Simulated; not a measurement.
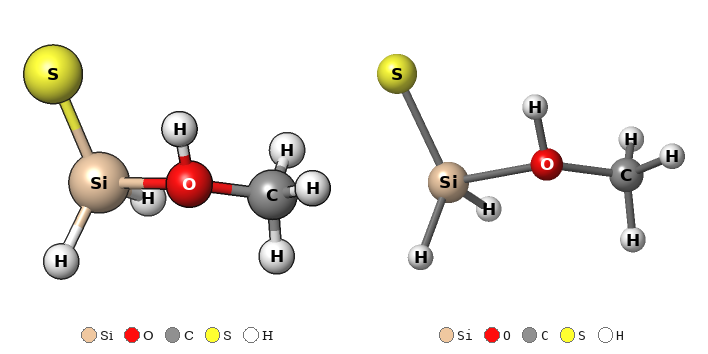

The same structure drawn twice, from different directions.

The geometry was computed by an optimisation with PBE0-D4/def2-TZVP.

What does the picture show?

It has 10 atoms: 1 carbon, 6 hydrogen, 1 oxygen, 1 sulfur and 1 silicon (CH₆OSSi). The point group is C1. Coordination: 1 Si tetrahedral; 1 O trigonal pyramidal; 1 C tetrahedral.

Time and hardware: the PBE0-D4/def2-TZVP run behind this (10 atoms in its input) took 37 s of wall time on 4 threads (processor not recorded). The program was a development build.
